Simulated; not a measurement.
# Band gap in an electric field: InCl₃ bilayer, AB

Runs of an InCl₃ bilayer, AB, by PBE; each point is a run of its own. Spin–orbit coupling is left out.

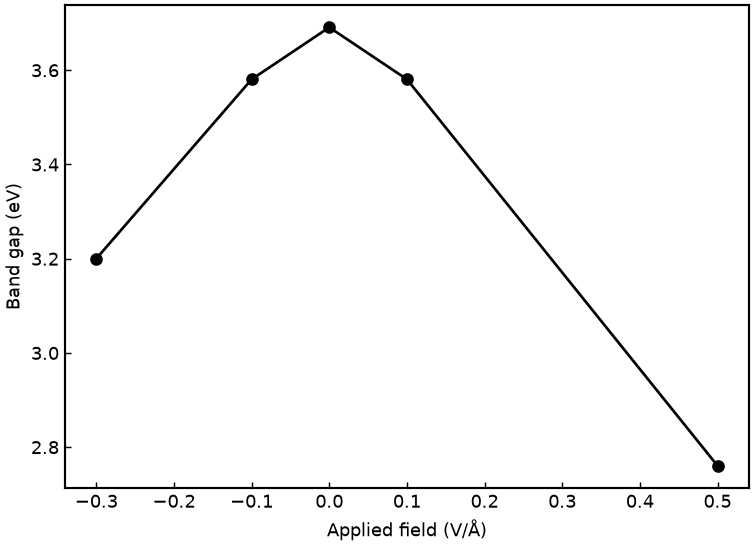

Without a field the gap is 3.69 eV; at 0.5 V/Å it is 2.76 eV.

| Applied field (V/Å) | Band gap (eV) |
| --- | --- |
| −0.3 | 3.20 |
| −0.1 | 3.58 |
| 0 | 3.69 |
| 0.1 | 3.58 |
| 0.5 | 2.76 |

Unless a measurement is named, the values are calculated.

Wall times in the study that this comes from, which may hold more runs than are used here (PBE-D3(BJ), InCl3, 16 atoms, k-mesh 12×12×1, cutoff 420 eV), all on 4 threads of Arm Neoverse V1, shared host:

| run | runs | wall time |
| --- | --- | --- |
| SCF, bands and DOS | 2 | 2.9 to 3.2 min each |
| SCF and bands | 3 | 2.5 to 2.8 min each |
